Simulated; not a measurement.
**Hf2CO2 MXene monolayer in a perpendicular field**

Aim: how the Hf2CO2 MXene monolayer screens a field along its normal, and what the field does to its bands. A positive field points along +c.

Calculated with an electronic-structure code; plane-wave DFT, PBE-D3(BJ), built-in PAW (set soft_1); PAW set soft_1.

### Step 1. Set-up

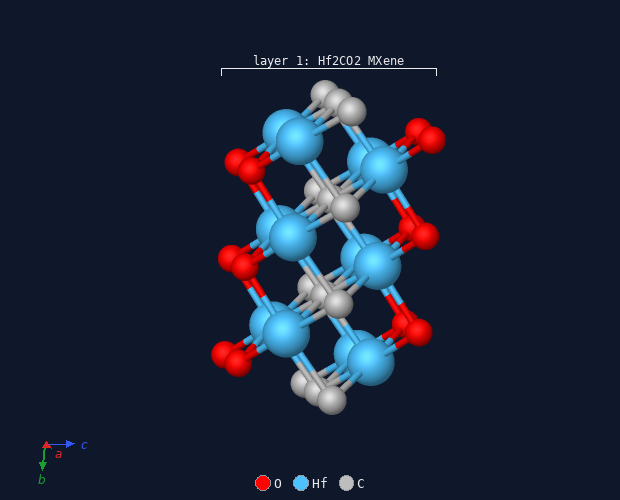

Start, viewed from the side, with the c axis across the page; oxygen red, hafnium blue, carbon light grey. 2×3×1 cells are drawn. Some periodic images of atoms are drawn too.

The cell holds 5 atoms: 2 O, 2 Hf and 1 C. Its edges and angles: a = 3.289 Å, b = 3.289 Å, c = 40.953 Å, α = 90.0°, β = 90.0°, γ = 120.0°. Vacuum lies along c.

### Step 2. Relaxing the slab

The starting cell is a guess, so the in-plane lattice and the atoms are relaxed first, with the slab cut off from its images along the normal.

input.yaml reads:

```yaml
crystal:
  lattice:
    - [3.289, 0.0, 0.0]
    - [-1.6445, 2.848357553, 0.0]
    - [0.0, 0.0, 40.9529467957]
  atoms:
    - { symbol: O, position: [0.3333333333, 0.6666666667, 0.4395288107] }
    - { symbol: Hf, position: [0.6666666667, 0.3333333333, 0.4683111504] }
    - { symbol: C, position: [0.0, 0.0, 0.5] }
    - { symbol: Hf, position: [0.3333333333, 0.6666666667, 0.5316888496] }
    - { symbol: O, position: [0.6666666667, 0.3333333333, 0.5604711893] }
  periodic: [true, true, false]
kpoints:
  mp_grid: { grid: [12, 12, 1] }
hamiltonian:
  xc: pbe
  dispersion: d3bj
  pseudopotentials: { kind: paw, paw: { folder: soft_1 } }
scf:
  occupations: { method: fermi_dirac, width: 0.05 }
  convergence: { dr2_threshold: 1.0e-09 }
relax:
  f_tol: 0.004
  max_steps: 90
  cell: {}
output:
  write_potential: true
  write_density: true
  volumetric_format: npy
```

Run with:

```sh
$ dft run input.yaml --threads 2 --pin off --max-ram 3072MiB --backend cpu --events-out ev --progress --plain --runs-dir out
```

Numbers of over 12 decimals in the logs are rounded to 6 here.

Log:

```text
Warning: relax.cell: scf.convergence.dr2_threshold = 1e-9 eV is looser than the 2.23622978781e-10 eV advised for a relaxation that steers and ends on the stress (1e-10 eV for each atom of the cell: 5, times the square of relax.cell.stress_2d_tol = 0.05 N/m over 15.0 Å (the atoms' height at the walk's start and 5 Å past either face), 3.344e-2 GPa, over a crystal's default 0.05). What an SCF threshold leaves in a stress goes as its square root, and in the free energy as the threshold itself, and one threshold admits the most on a small cell: [figures from the program's tests cut] Set scf.convergence.dr2_threshold to 2.23622978781e-10 eV or tighter. [rest of the remark cut]
Engine: dft, aarch64-unknown-linux-gnu
Pseudopotentials: kind: paw
Pseudopotential: O, paw, valence charge 6, recommended cutoff 420 eV (normal), soft_1/O.paw
Pseudopotential: Hf, paw, valence charge 26, recommended cutoff 420 eV (normal), soft_1/Hf.paw
Pseudopotential: C, paw, valence charge 4, recommended cutoff 420 eV (normal), soft_1/C.paw
Functional definition: PBE
  parameter kappa = 0.804
  parameter beta = 0.066725
  exchange = pbe_x(kappa = kappa, mu = beta*pi^2/3)
  correlation = pbe_c(beta = beta)
Crystal: 5 atoms, lattice volume = 383.657 Å³
Basis set: ecut = 420 eV, 7625 PW (Γ), exchange–correlation on 48×48×576 points (8 copies of the dense FFT grid, shifted against one another)
Bands: 41, of which v1, the nominal top of the filled ones, is band 34 counted from 1 (33 counted from 0)
Symmetry: 12 space group operations
Space group: P-3m1 (ITA 164), of the structure as read, at distance tolerance 7.3e-5 Å
k-points: 19 of 144
Non-local potential: O, projectors of the file, l = 0: 2, l = 1: 2, l = 2: 1
Non-local potential: Hf, projectors of the file, l = 0: 3, l = 1: 2, l = 2: 2, l = 3: 3
Non-local potential: C, projectors of the file, l = 0: 2, l = 1: 2, l = 2: 1
PAW form: soft (Blöchl's): semilocal exchange-correlation on the pseudo side does not see the compensation charge
PAW one-centre angular grid: O, 110 points (default); XC on 64 Gauss nodes
PAW one-centre angular grid: Hf, 590 points (default); XC on 64 Gauss nodes
PAW one-centre angular grid: C, 110 points (default); XC on 64 Gauss nodes
Initial density: superposition of atomic densities (neutral atoms: chi_scale 0, normalization atom)
Initial wavefunctions: pseudopotential atomic-orbital guess
Functional: x = pbe(κ = 0.804, μ = 0.219515), c = pbe(β = 0.066725)
SCF iter   1: F=—  HF=-32842.509792 eV  |F-HF|=—  |Δ(HF+E_count)|=         —  Δρ=6.89e-2  dr2=2.37e1  ethr=3.10e-3  ⟨swp⟩=11.9  Hψ=4635  notcnv=0  defer=2
preconditioner: auto → Resta (q_TF=auto, 2.045 Å⁻¹)  ε∞=1.8  [insulator: Δε(μ)=2.821 eV  Ē_g=16.954 eV  σ=0.050 eV  W_gap=1.00  n_scr=26 (ndim 8)  ℏωp=15.2 eV  f_vac=0.805  D(μ)=0.00/eV (n_scr^D=0)  ε∞_Penn≈1.8  vacuum switching on, ρ_ref=2.1e-2 e/Å³]
SCF iter   2: F=—  HF=-32838.518720 eV  |F-HF|=—  |Δ(HF+E_count)|=    3.99e0  Δρ=5.56e-2  dr2=1.27e1  ethr=3.10e-3  ⟨swp⟩=5.5  Hψ=2639  notcnv=0  defer=29
preconditioner: auto → LDOS  [insulator: Δε(μ)=0.376 eV  Ē_g=17.445 eV  σ=0.050 eV  W_gap=0.95  n_scr=26 (ndim 8)  ℏωp=15.2 eV  f_vac=0.810  D(μ)=0.09/eV (n_scr^D=2)  ε∞_Penn≈1.8  β→1.0]
SCF iter   3: F=—  HF=-32836.811632 eV  |F-HF|=—  |Δ(HF+E_count)|=    1.71e0  Δρ=1.35e-2  dr2=1.46e0  ethr=3.10e-3  ⟨swp⟩=5.2  Hψ=2171  notcnv=0  defer=27
SCF iter   4: F=—  HF=-32836.579915 eV  |F-HF|=—  |Δ(HF+E_count)|=   2.32e-1  Δρ=4.25e-3  dr2=5.94e-2  ethr=2.15e-3  ⟨swp⟩=3.5  Hψ=1355  notcnv=0  defer=27
SCF iter   5: F=—  HF=-32836.595047 eV  |F-HF|=—  |Δ(HF+E_count)|=   1.51e-2  Δρ=1.98e-3  dr2=2.26e-2  ethr=8.74e-5  ⟨swp⟩=3.9  Hψ=1968  notcnv=0  defer=25
SCF iter   6: F=—  HF=-32836.586207 eV  |F-HF|=—  |Δ(HF+E_count)|=   8.84e-3  Δρ=9.58e-4  dr2=6.48e-3  ethr=3.33e-5  ⟨swp⟩=3.1  Hψ=1936  notcnv=0  defer=25
SCF iter   7: F=—  HF=-32836.585477 eV  |F-HF|=—  |Δ(HF+E_count)|=   7.29e-4  Δρ=3.47e-4  dr2=9.55e-4  ethr=9.53e-6  ⟨swp⟩=3.4  Hψ=1683  notcnv=0  defer=25
SCF iter   8: F=—  HF=-32836.585333 eV  |F-HF|=—  |Δ(HF+E_count)|=   1.44e-4  Δρ=7.44e-5  dr2=3.05e-5  ethr=1.40e-6  ⟨swp⟩=3.7  Hψ=1704  notcnv=0  defer=25
SCF iter   9: F=—  HF=-32836.585395 eV  |F-HF|=—  |Δ(HF+E_count)|=   6.20e-5  Δρ=2.27e-5  dr2=1.32e-6  ethr=4.49e-8  ⟨swp⟩=3.7  Hψ=1977  notcnv=0  defer=25
SCF iter  10: F=—  HF=-32836.585390 eV  |F-HF|=—  |Δ(HF+E_count)|=   5.22e-6  Δρ=5.70e-6  dr2=1.25e-7  ethr=1.94e-9  ⟨swp⟩=3.7  Hψ=2002  notcnv=0  defer=25
SCF iter  11: F=—  HF=-32836.585390 eV  |F-HF|=—  |Δ(HF+E_count)|=   1.42e-7  Δρ=1.27e-6  dr2=3.56e-9  ethr=1.84e-10  ⟨swp⟩=3.6  Hψ=1995  notcnv=0  defer=25
SCF iter  12: F=—  HF=-32836.585390 eV  |F-HF|=—  |Δ(HF+E_count)|=   1.19e-8  Δρ=6.45e-7  dr2=1.22e-9  ethr=1.47e-12  ⟨swp⟩=17.2  Hψ=9876  notcnv=0
SCF iter  13: F=-32836.585390 eV  HF=-32836.585390 eV  |F-HF|=1.02e-10  |Δ(HF+E_count)|=  4.73e-10  Δρ=9.12e-8  dr2=2.20e-11  ethr=1.47e-12  ⟨swp⟩=13.6  Hψ=7613  notcnv=0
SCF 1 converged in 13 iterations: F = -32836.585390 eV  dr2 = 2.20e-11
  greatest PAW one-centre occupation: 0.999 electrons in one spin orbital (limit 2), on the Hf atom at site 3 (counted from 0), in its partial waves of l = 0
relax step   1: F+E_penalty+E_count = -32836.58539034 eV  Δ(F+E_penalty+E_count) = +0.000e0 eV  max|allowed force component| = 4.492e0 eV/Å  Δτ_max = 0.0000 Å  P = -8.091 N/m  Ω = 383.657 Å³  fix = [c, alpha, beta]  reactions: c -0.000 N/m  (13 SCF iters, accepted)
Crystal: 5 atoms, lattice volume = 379.540 Å³
Basis set: ecut = 420 eV, 7553 PW (Γ), exchange–correlation on 48×48×576 points (8 copies of the dense FFT grid, shifted against one another)
Initial density: handed on by an earlier stage of this run
Initial wavefunctions: those handed on with the density
iter 1 solved again at ethr=1.92e-3 eV; its pass at ethr=3.10e-3 eV (dr2=1.30e0 eV) is discarded
SCF iter   1: F=—  HF=-32837.582978 eV  |F-HF|=—  |Δ(HF+E_count)|=         —  Δρ=1.47e-2  dr2=1.31e0  ethr=1.92e-3  ⟨swp⟩=1.8  Hψ=5343  notcnv=0
preconditioner: auto → Resta (q_TF=auto, 2.048 Å⁻¹)  ε∞=1.7  [insulator: Δε(μ)=0.951 eV  Ē_g=17.669 eV  σ=0.050 eV  W_gap=1.00  n_scr=26 (ndim 8)  ℏωp=15.2 eV  f_vac=0.811  D(μ)=0.00/eV (n_scr^D=0)  ε∞_Penn≈1.7  vacuum switching on, ρ_ref=2.3e-2 e/Å³]
SCF iter   2: F=—  HF=-32837.169323 eV  |F-HF|=—  |Δ(HF+E_count)|=   4.14e-1  Δρ=6.02e-3  dr2=1.20e-1  ethr=1.92e-3  ⟨swp⟩=4.6  Hψ=2089  notcnv=0  defer=7
SCF iter   3: F=—  HF=-32837.148726 eV  |F-HF|=—  |Δ(HF+E_count)|=   2.06e-2  Δρ=2.48e-3  dr2=3.29e-2  ethr=1.76e-4  ⟨swp⟩=4.3  Hψ=1890  notcnv=0  defer=21
[...]
SCF 3 converged in 11 iterations: F = -32837.456933 eV  dr2 = 3.70e-10
relax step   3: F+E_penalty+E_count = -32837.45693336 eV  Δ(F+E_penalty+E_count) = -3.116e-1 eV  max|allowed force component| = 2.581e-1 eV/Å  Δτ_max = 0.1429 Å  P = -4.419 N/m  Ω = 389.245 Å³  energy of the carried Pulay correction = -2.090e-3 eV  fix = [c, alpha, beta]  reactions: c -0.000 N/m  (11 SCF iters, accepted)
[...]
relax step   4: F+E_penalty+E_count = -32837.48773500 eV  Δ(F+E_penalty+E_count) = -3.080e-2 eV  max|allowed force component| = 6.892e-1 eV/Å  Δτ_max = 0.1360 Å  P = -0.416 N/m  Ω = 373.596 Å³  energy of the carried Pulay correction = +3.842e-3 eV  fix = [c, alpha, beta]  reactions: c -0.000 N/m  (12 SCF iters, accepted)
[...]
relax step   5: F+E_penalty+E_count = -32837.52618938 eV  Δ(F+E_penalty+E_count) = -3.845e-2 eV  max|allowed force component| = 7.013e-2 eV/Å  Δτ_max = 0.0600 Å  P = -0.076 N/m  Ω = 376.790 Å³  energy of the carried Pulay correction = +2.611e-3 eV  fix = [c, alpha, beta]  reactions: c -0.000 N/m  (10 SCF iters, accepted)
[...]
relax step   6: F+E_penalty+E_count = -32837.52646709 eV  Δ(F+E_penalty+E_count) = -2.777e-4 eV  max|allowed force component| = 1.300e-2 eV/Å  Δτ_max = 0.0075 Å  P = +0.005 N/m  Ω = 377.145 Å³  energy of the carried Pulay correction = +2.475e-3 eV  fix = [c, alpha, beta]  reactions: c +0.000 N/m  (8 SCF iters, accepted)
[...]
relax step   7: F+E_penalty+E_count = -32837.52648771 eV  Δ(F+E_penalty+E_count) = -2.062e-5 eV  max|allowed force component| = 9.518e-4 eV/Å  Δτ_max = 0.0005 Å  P = -0.001 N/m  Ω = 377.110 Å³  energy of the carried Pulay correction = +2.489e-3 eV  fix = [c, alpha, beta]  reactions: c -0.000 N/m  (5 SCF iters, accepted)
[...]
relax step   8: F+E_penalty+E_count = -32837.52433492 eV  Δ(F+E_penalty+E_count) = +2.153e-3 eV  max|allowed force component| = 1.575e-3 eV/Å  Δτ_max = 0.0000 Å  P = -0.052 N/m  Ω = 377.110 Å³  fix = [c, alpha, beta]  reactions: c -0.000 N/m  stress off target by 5.17e-2 N/m on what of the cell is left free  SCF on the basis re-selected at this cell (its energy is not comparable with the rows above)  (6 SCF iters)
[...]
relax step   9: F+E_penalty+E_count = -32837.52438457 eV  Δ(F+E_penalty+E_count) = -4.965e-5 eV  max|allowed force component| = 3.484e-4 eV/Å  Δτ_max = 0.0003 Å  P = +0.007 N/m  Ω = 376.991 Å³  energy of the carried Pulay correction = +4.544e-5 eV  fix = [c, alpha, beta]  reactions: c +0.000 N/m  (5 SCF iters, accepted)
iter 1 solved again at ethr=3.48e-8 eV; its pass at ethr=3.10e-3 eV (dr2=2.37e-5 eV) is discarded
SCF iter   1: F=—  HF=-32837.524299 eV  |F-HF|=—  |Δ(HF+E_count)|=         —  Δρ=1.61e-6  dr2=2.09e-9  ethr=3.48e-8  ⟨swp⟩=8.3  Hψ=9615  notcnv=0
eigensolver tolerance schedule: the retry pair's looser diagonalisation over-reported the residual by 11317.93 of it (diagonalisation noise at 0.15 of the residual, at the tolerance the schedule requests for it); recorded, not acted on — ethr = c·dr2/N_el stays at c = 1.0e-1
preconditioner: auto → Resta (q_TF=auto, 2.051 Å⁻¹)  ε∞=1.8  [insulator: Δε(μ)=0.969 eV  Ē_g=17.520 eV  σ=0.050 eV  W_gap=1.00  n_scr=26 (ndim 8)  ℏωp=15.3 eV  f_vac=0.819  D(μ)=0.00/eV (n_scr^D=0)  ε∞_Penn≈1.8  vacuum switching on, ρ_ref=2.2e-2 e/Å³]
SCF iter   2: F=—  HF=-32837.524312 eV  |F-HF|=—  |Δ(HF+E_count)|=   1.33e-5  Δρ=8.94e-7  dr2=1.69e-9  ethr=3.08e-12  ⟨swp⟩=11.5  Hψ=4399  notcnv=3
SCF iter   3: F=-32837.524312 eV  HF=-32837.524312 eV  |F-HF|=5.89e-10  |Δ(HF+E_count)|=  3.49e-10  Δρ=5.28e-7  dr2=3.25e-10  ethr=1.00e-12  ⟨swp⟩=13.3  Hψ=14566  notcnv=0
SCF 10 converged in 3 iterations: F = -32837.524312 eV  dr2 = 3.25e-10
  Residual-converged pass: ⟨swp⟩=6.6  Hψ=1544  notcnv=0  max |occ|·‖R‖ = 7.8e-9 eV (tolerance 1.0e-8 eV)  dr2=3.25e-10  dr2_onsite=5.92e-11  max |Δocc| = 3.0e-17
relax step  10: F+E_penalty+E_count = -32837.52431244 eV  Δ(F+E_penalty+E_count) = +7.214e-5 eV  max|allowed force component| = 3.433e-4 eV/Å  Δτ_max = 0.0000 Å  P = +0.006 N/m  Ω = 376.991 Å³  fix = [c, alpha, beta]  reactions: c +0.000 N/m  stress off target by 5.96e-3 N/m on what of the cell is left free  SCF on the basis re-selected at this cell (its energy is not comparable with the rows above)  (3 SCF iters)
basis re-selected at this cell: Δ(F+E_penalty+E_count) = +7.214e-5 eV, ΔP = -0.001 N/m vs the last step (what re-selecting the basis moved, of the pressure what is left beyond the Pulay correction that the steps carried, after the strain that the cell walked since its last selection, with what the two solves' SCF thresholds leave and, on support functions, any second-order correction that the steps lacked; it is no m [...]
WARN: The output density's exchange-correlation potential varies sharply where the density is thin. Do not read a vacuum level from v_tot or v_xc, or from such a field of the output density. On a cell that repeats whose density bears no net charge and no dipole along the vacuum's axis use v_es (v_loc + v_h of the components); under efield.dipole_correction with no amplitude use v_es + v_field, which holds any externa [...]
SCF converged after 3 iterations
Free energy (F): -32837.524312 eV
Harris-Foulkes:  -32837.524312 eV  (|F-HF|=5.89e-10)
Internal energy: -32837.524310 eV  (E = F + TS)
E sigma→0 (E₀):  -32837.524311 eV
Entropy (-TS):   -0.000003 eV (-0.001 meV/atom)
Fermi energy:    -4.907678 eV
--- Per-component energies (eV) ---
  E_band       = -1462.466428
  E_kinetic    = 1234.991776
  E_local      = -394888.022844  (includes V_loc(G=0)·N_el)
  E_nonlocal   = 253.308399
  E_hartree    = 196453.922079
  E_xc         = -723.471118
  E_vxc        = -750.615786  (∫ρ·V_xc dr)
  E_paw        = -15824.031284  (= ΣΔE_a)
  E_vpaw       = -219.969511  (= ΣTr[D̂ρ^β])
  E_aug_tail   = 0.001603  (compensation charges beyond the density's cutoff)
  E_ewald      = 180656.704523
  E_disp       = -0.927444  (pairwise vdW)
  E_smearing   = -0.000003  (= −TS)
  E_closure    = -0.000000  (closes the sum)
  Σ components = -32837.524312   (vs F -32837.524312, Δ=0.00e0)
--- Forces (eV/Å), atoms counted from 1 ---
  atom   1  O      0.00000000    -0.00000000    -0.00034332
  atom   2  Hf     0.00000000    -0.00000000     0.00015431
  atom   3  C      0.00000000     0.00000000     0.00000000
  atom   4  Hf     0.00000000     0.00000000    -0.00015431
  atom   5  O      0.00000000     0.00000000     0.00034332
  max |Σ_I F_I| component: 3.70e-17 eV/Å
--- 2D stress c σ (N/m, compression-positive) ---
        0.005961       0.000000       0.000000
        0.000000       0.005961       0.000000
        0.000000       0.000000       0.000000
  P = ½ c Tr σ = 0.0060 N/m
--- Band table (eV; the first three rows and the last of 19) ---
  k-point 0: bands = [... 30 lower, -9.6399, -6.7631, -5.3712, -5.3712, -3.1059, -3.1059, -2.7650, -1.4350, ... 3 higher]
  k-point 1: bands = [... 30 lower, -9.5120, -6.6072, -5.9643, -5.6264, -3.1768, -2.7880, -2.6175, -1.3799, ... 3 higher]
  k-point 2: bands = [... 30 lower, -9.2728, -7.0701, -6.3971, -6.0787, -3.5623, -2.2123, -2.1966, -1.3375, ... 3 higher]
  k-point 18: bands = [... 30 lower, -9.2514, -7.8611, -7.8179, -7.8179, -2.7676, -1.7645, -1.7645, -0.8420, ... 3 higher]
  the weakly bound empty levels are not read free of the cell's end (no_gap_told)
--- Relaxed structure (8 steps of the walk, 8 accepted, 2 SCFs on fresh bases) ---
  F+E_penalty+E_count = -32837.52431244 eV   max|allowed force component| = 3.433e-4 eV/Å   (the final SCF, on the basis selected at the relaxed cell)
  cell:  # Å, volume = 376.9915 Å³
    - [3.260302, 0, 0]
    - [-1.630151, 2.823505, 0]
    - [0, 0, 40.9529467957]
  atoms:
    - { symbol: O, position: [0.333333, 0.666667, 0.443460] }
    - { symbol: Hf, position: [0.666667, 0.333333, 0.466394] }
    - { symbol: C, position: [0, 0, 0.500000] }
    - { symbol: Hf, position: [0.333333, 0.666667, 0.533606] }
    - { symbol: O, position: [0.666667, 0.333333, 0.556540] }
```

Wall time 1.9 min (2 threads of Arm Neoverse V2, shared host); peak memory 0.73 GiB; 3.7 min of CPU time.

Step by step:

```csv
step,energy less that of the first step (eV),largest force component (eV/Å),volume (Å³)
1,0.0000,4.4922,383.66
2,-0.5599,3.3159,379.54
3,-0.8715,0.2581,389.24
4,-0.9023,0.6892,373.60
5,-0.9408,0.0701,376.79
6,-0.9411,0.0130,377.14
7,-0.9411,0.0010,377.11
8*,-0.9389,0.0016,377.11
9,-0.9390,0.0003,376.99
10*,-0.9389,0.0003,376.99
```

Relaxation steps marked * repeat the geometry before them on a plane-wave basis chosen anew for their cell, so energy and pressure can jump there.

Forces are held to the 12 operations that the run works with; a distortion that breaks them can't arise in this run.

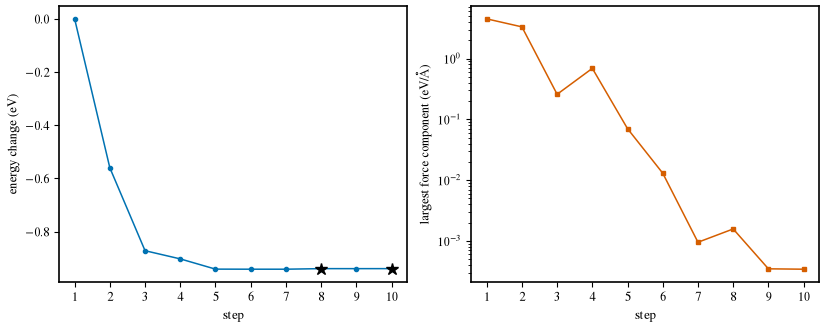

Energy and largest force along the relaxation. Stars mark steps on a basis chosen anew.

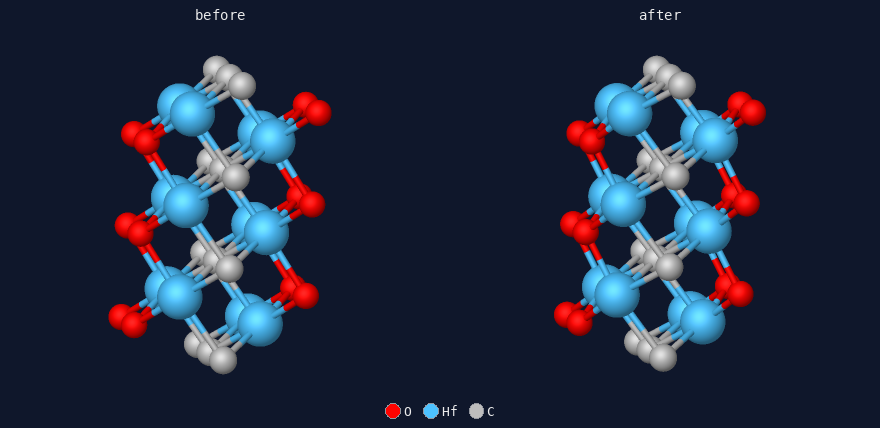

The structure before and after the relaxation, drawn at the same scale.

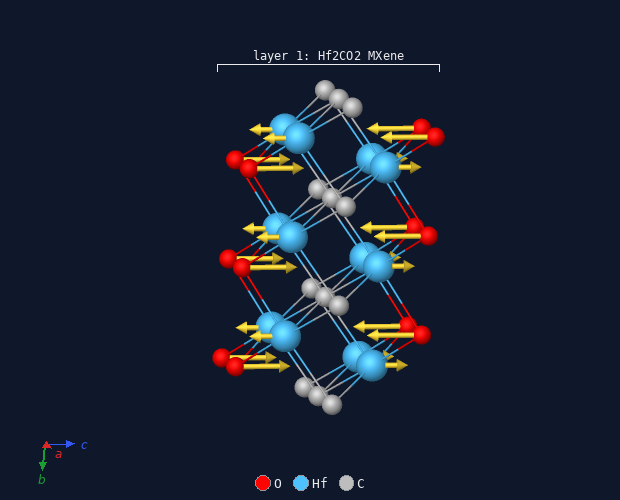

Displacements in the relaxation, exaggerated, measured against the changing cell; the longest in the cell stands for 0.16 Å. 2×3×1 cells are drawn. Some periodic images of atoms are drawn too.

```
cell as run  before  after  change
      a (Å)   3.289  3.260  -0.9 %
      b (Å)   3.289  3.260  -0.9 %
```

The atoms that moved most (Å, along periodic axes as changes of fractional coordinates times the final cell, across vacuum about the mean position):

| atom | dx | dy | dz | length |
| --- | --- | --- | --- | --- |
| O5 | 0.000 | 0.000 | -0.161 | 0.161 |
| O1 | 0.000 | 0.000 | 0.161 | 0.161 |
| Hf4 | 0.000 | 0.000 | 0.079 | 0.079 |
| Hf2 | 0.000 | 0.000 | -0.079 | 0.079 |

The relaxed structure:

```xyz
5
Lattice="3.2603 0.0000 0.0000 -1.6302 2.8235 0.0000 0.0000 0.0000 40.9529" Properties=species:S:1:pos:R:3
O     0.0000    1.8823   18.1610
Hf    1.6302    0.9412   19.1002
C     0.0000    0.0000   20.4765
Hf    0.0000    1.8823   21.8527
O     1.6302    0.9412   22.7919
```

The lattice constant a goes from 3.289 to 3.260 Å.

(Continued in part 2 of 2.)

[Logs are printed without paths, hosts, clocks, repeated set-up lines and the standing remarks that a program may print on its own settings, such as how far it seeks lower states.]

[Hosts, paths, dates, database ids (printed as entryN), source tags and the programs' standing remarks are cut or masked in the printed files.]

[Maps of the electrostatic potential energy from the program leave out the sawtooth potential of an applied field or a dipole correction, so their vacuum need not be flat; planar profiles and work functions include it.]
